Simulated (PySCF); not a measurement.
**C$_{4}$H$_{8}$O$_{3}$Si: NMR shielding calculation**

The run: NMR shielding calculation of C$_{4}$H$_{8}$O$_{3}$Si, SMILES CC(=O)[SiH]1OCCO1. Method and program: GIAO B97-D/pcSseg-1 NMR shielding, non-relativistic, gas phase (PySCF 2.14.0).

The geometry comes from this level: PBE0-D3(BJ)/def2-SVP. Figures and captions count atoms from 1; the log counts them from 0 in places.

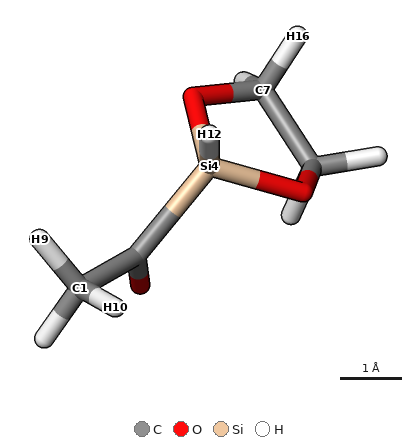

*The structure as given in the input (stick view, seen at a tilt; atoms are numbered from 1 in the order of the input).*

## Input file
```
{"job": {"xc": "B97-D", "basis": "pcSseg-1", "kind": "nmr", "pop": false}, "charge": 0, "multiplicity": 1}
C      2.965529    -0.002918    -0.135443
C      1.517029    -0.396378    -0.191205
O      1.146624    -1.469192    -0.618138
Si     0.081995     0.763089     0.383878
O     -1.078185     0.856577    -0.814103
C     -2.058903    -0.134376    -0.541320
C     -2.140083    -0.278150     0.984826
O     -0.836704    -0.066342     1.505780
H      3.247818     0.247069     0.900876
H      3.127922     0.910249    -0.732589
H      3.599343    -0.816711    -0.513849
H      0.522923     2.117977     0.815293
H     -3.021844     0.177626    -0.973819
H     -1.755823    -1.090638    -1.003710
H     -2.493958    -1.279400     1.275690
H     -2.831285     0.470464     1.413123
```

The first line tells a small driver script what to run in PySCF; the rest is the geometry in Å.

Launch command:
```bash
OMP_NUM_THREADS=1 python <driver script> task.json out
```

## Output
```
coarse grid: 14192 points
cycle   1  E = -671.7138915969  dE =  1.099e+00  |g| = 1.329e+00  |ddm| = 3.708e+00
cycle   2  E = -669.5872421610  dE =  2.127e+00  |g| = 3.347e+00  |ddm| = 5.425e+00
cycle   3  E = -671.9592318090  dE = -2.372e+00  |g| = 6.324e-01  |ddm| = 4.899e+00
cycle   4  E = -672.0307374599  dE = -7.151e-02  |g| = 2.969e-01  |ddm| = 7.453e-01
cycle   5  E = -672.0459068737  dE = -1.517e-02  |g| = 6.506e-02  |ddm| = 2.154e-01
cycle   6  E = -672.0467947776  dE = -8.879e-04  |g| = 2.303e-02  |ddm| = 6.566e-02
cycle   7  E = -672.0469145483  dE = -1.198e-04  |g| = 6.090e-03  |ddm| = 2.132e-02
cycle   8  E = -672.0469205132  dE = -5.965e-06  |g| = 2.965e-03  |ddm| = 6.512e-03
final grid: 133360 points
cycle   9  E = -672.1391752925  dE = -1.083e-04  |g| = 1.167e-02  |ddm| = 3.663e-02
cycle  10  E = -672.1391238861  dE =  5.141e-05  |g| = 1.942e-02  |ddm| = 2.766e-02
cycle  11  E = -672.1391974394  dE = -7.355e-05  |g| = 3.817e-03  |ddm| = 1.934e-02
cycle  12  E = -672.1391998196  dE = -2.380e-06  |g| = 1.207e-03  |ddm| = 3.473e-03
cycle  13  E = -672.1392000816  dE = -2.620e-07  |g| = 5.810e-04  |ddm| = 1.055e-03
cycle  14  E = -672.1392001458  dE = -6.417e-08  |g| = 7.801e-05  |ddm| = 5.163e-04
cycle  15  E = -672.1392001469  dE = -1.083e-09  |g| = 3.744e-05  |ddm| = 9.195e-05
cycle  16  E = -672.1392001471  dE = -2.433e-10  |g| = 8.659e-06  |ddm| = 3.174e-05
```

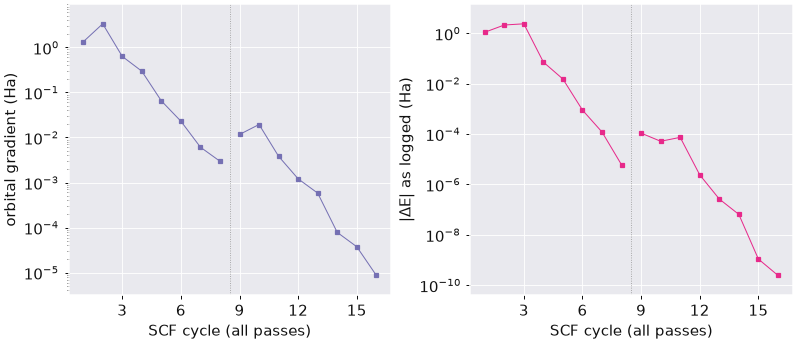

*Convergence of the self-consistent field: orbital gradient and size of the energy change against the SCF cycle. The dotted line marks the change from a coarse to the final integration grid.*

The first 8 cycles use a coarse grid, the final grid takes over at cycle 9, and the field converges after 16 cycles in all.

```
converged SCF energy = -672.1392001471

GIAO shielding tensors (ppm)
atom      isotropic    diamagn.    paramagn.     s11        s22        s33       span
  0 C      140.746     251.032    -110.286    108.607    132.413    181.219     72.613
  1 C      -51.493     259.796    -311.290   -143.689    -99.333     88.542    232.230
  2 O     -441.545     403.468    -845.013  -1189.375   -463.223    327.963   1517.338
  3 Si     385.913     883.728    -497.815    325.449    412.153    420.137     94.688
  4 O      274.519     398.936    -124.417    239.789    256.091    327.678     87.889
  5 C      109.696     246.772    -137.076     79.839     98.280    150.969     71.130
  6 C      110.394     244.522    -134.128     81.563     98.664    150.954     69.391
  7 O      285.524     398.676    -113.152    232.319    282.747    341.506    109.187
  8 H       28.947      28.884       0.063     26.754     28.699     31.387      4.633
  9 H       28.897      29.073      -0.176     26.684     28.625     31.383      4.699
 10 H       29.403      27.745       1.658     27.210     27.573     33.425      6.214
 11 H       26.257      30.496      -4.238     22.529     23.800     32.444      9.914
 12 H       27.347      28.083      -0.736     23.834     25.559     32.648      8.814
 13 H       27.076      31.512      -4.436     22.809     25.007     33.413     10.605
 14 H       27.347      28.568      -1.220     24.070     25.480     32.492      8.422
 15 H       27.471      28.091      -0.620     22.531     25.633     34.249     11.718
```

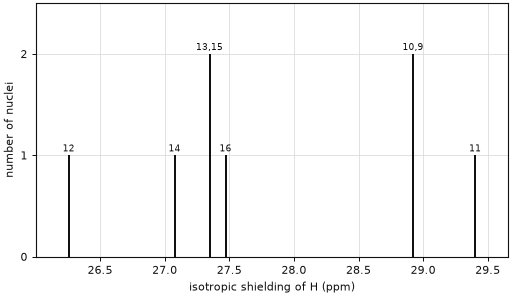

*Isotropic shieldings of the hydrogen nuclei in this fixed geometry, labelled by atom number; shielding grows to the right, so chemical shift grows to the left.*

The least shielded is H12 (26.3 ppm), the most shielded H11 (29.4 ppm).

## Results in brief

- outcome: converged
- total energy: −672.139200 hartree
- HOMO: −5.45 eV
- LUMO: −2.42 eV
- dipole moment: 1.24 D
- isotropic shielding, C: −51.5 to 140.7 ppm
- isotropic shielding, O: −441.5 to 285.5 ppm
- isotropic shielding, Si: 385.9 ppm
- isotropic shielding, H: 26.3 to 29.4 ppm
- hardware: 1 CPU thread, shared host
- wall time: 42 s
- peak memory: 0.9 GiB

Hardware used: one thread of Intel Xeon at 2.7 GHz. The machine was shared with other jobs.
